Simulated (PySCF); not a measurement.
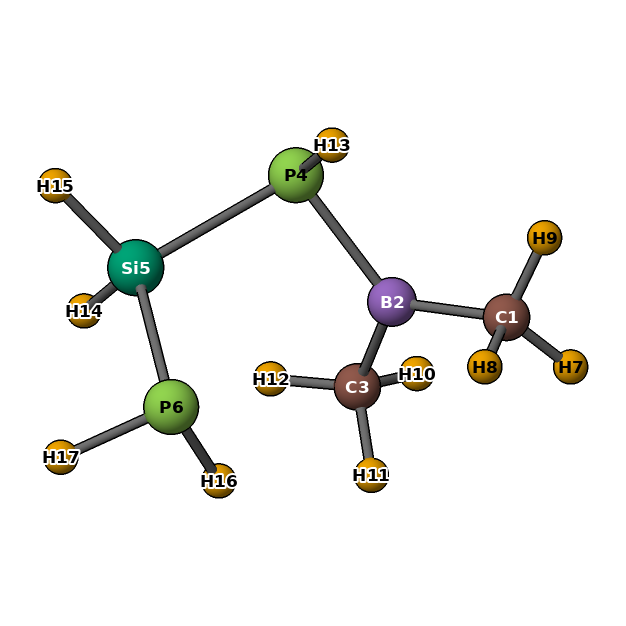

The questions are on isotropic NMR shieldings of the P atoms. Computed geometry: PBE0-D3(BJ)/def2-SVP optimisation. No frequency run is at hand to confirm it as a minimum. Properties computed with GIAO PBE0/pcSseg-1 NMR shielding, non-relativistic, IEF-PCM chloroform (PySCF 2.14.0).

Give the isotropic NMR shieldings of the P atoms atom by atom.

| atom | σ (ppm) |
| --- | --- |
| P4 | 503.9 |
| P6 | 588.9 |

Run time: the PBE0/pcSseg-1 NMR shielding run behind this (17 atoms in its input) took 76 s (wall time) on one thread (processor not recorded).
